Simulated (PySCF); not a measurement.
**C6H5NOSi: density, localisation and related maps**

Input

```
{"job": {"kind": "nmr", "xc": "PBE0", "basis": "pcSseg-1"}, "charge": 0, "multiplicity": 1}
C     -2.027120     1.308632     0.811356
C     -1.739825     0.183287     0.501420
C     -1.430483    -1.143265     0.146900
C     -0.253859    -1.515960    -0.371690
Si     1.183587    -0.348760    -0.703180
C      0.541165     1.183847    -1.561906
N      0.156652     2.120700    -2.097143
C      1.846694     0.303669     0.985019
O      2.949074     0.070864     1.405524
H     -2.270937     2.295141     1.072662
H     -2.225175    -1.861357     0.318282
H     -0.116535    -2.562401    -0.612675
H      2.243394    -0.942674    -1.513571
H      1.142692     0.907804     1.596835
```

Run with:

```sh
OMP_NUM_THREADS=1 python probes_run.py task.json out
```

Geometry: GFN2-xTB.

All numbers below come from PySCF 2.14.0, PBE0/pcSseg-1, SCF density, gas phase, non-relativistic.

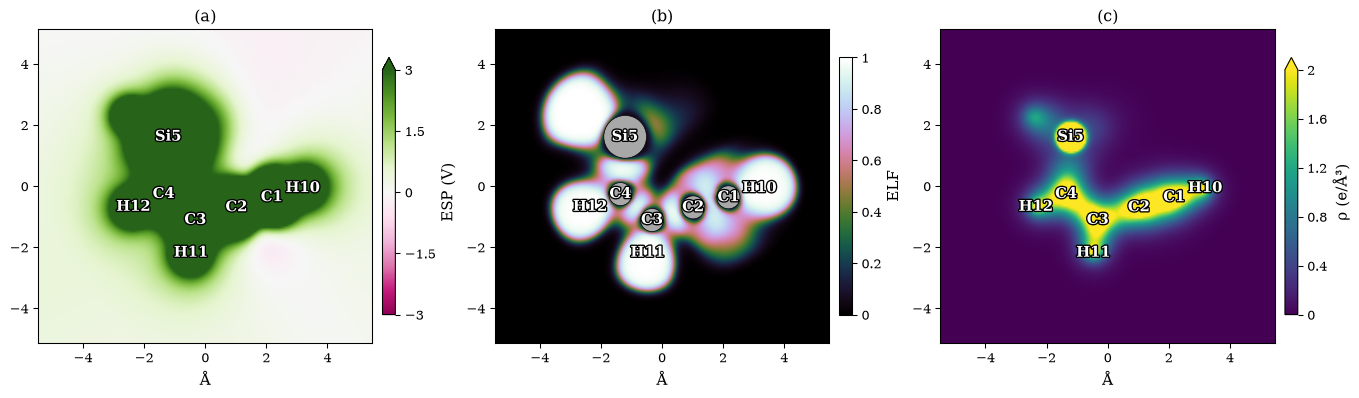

Figure 1. (a) molecular electrostatic potential; (b) electron localisation function; (c) electron density on the plane of atoms C3, C4 and Si5. Grey discs cover the atomic cores in the ELF map.

Q: Read the bonding off the picture.

A: Atoms in the plane: C, Si and H. C–C (1.20 Å): the density is about 2.7 e/Å³ at the midpoint; the ELF peaks at about 0.85 between the atoms (a short, multiple covalent bond). C–Si (1.88 Å): ρ is about 0.94 e/Å³ halfway; the ELF peaks at about 0.95 between the atoms: a covalent bond. C–H (1.05 Å): the density is about 2.2 e/Å³ at the midpoint; the ELF climbs to about 1 towards the hydrogen, as it does in any bond to H: an ordinary covalent bond to hydrogen. C–C (1.34 Å): ρ is about 2.2 e/Å³ halfway; the ELF peaks at about 0.90 between the atoms; a short, multiple covalent bond. In this plane, outside the dense part of the molecule, the potential is most negative (−0.3 V) near C1.

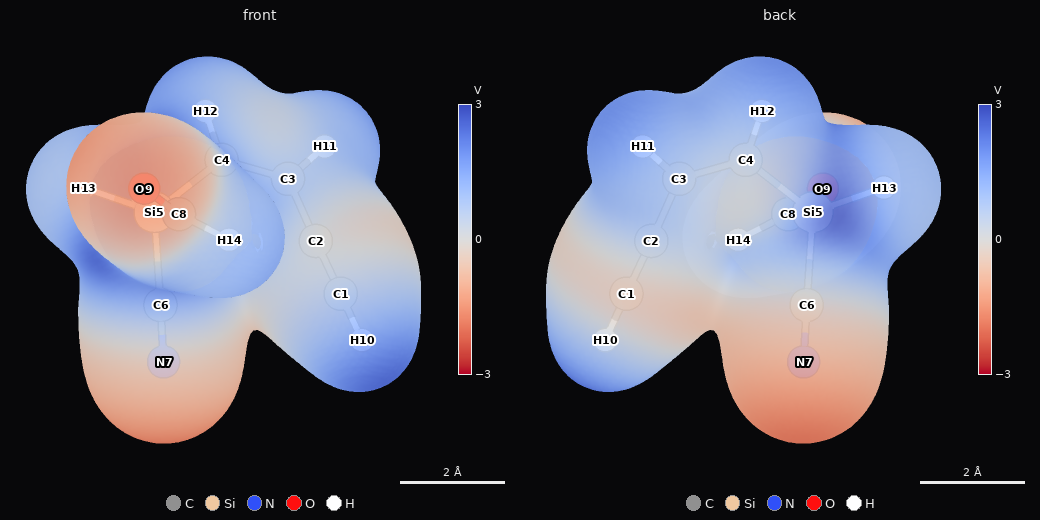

Figure 2. The molecular electrostatic potential painted on the density surface at 0.004 e/bohr³, seen from the front and from behind; the colour scale runs from red (negative) to blue (positive).

Q: Which sites attract a positive test charge, and which a negative one?

A: A positive charge is drawn to the negative regions and a negative charge to the positive ones. The most negative region (about −1.9 V, or −44 kcal/mol for a unit charge) lies over N7, the most positive (about +2.6 V, or +60 kcal/mol for a unit charge) over Si5 and H10. N7 is a likely acceptor of a hydrogen bond.

Q: What dipole moment does the calculation give?

A: Its dipole moment is 3.33 D.

Run time: the PBE0/pcSseg-1 NMR shielding run behind this (14 atoms in its input) took 2 min of wall time on one thread of Intel Xeon at 2.5 GHz, with a peak memory of 0.82 GiB. The host was shared, so the time is rough.
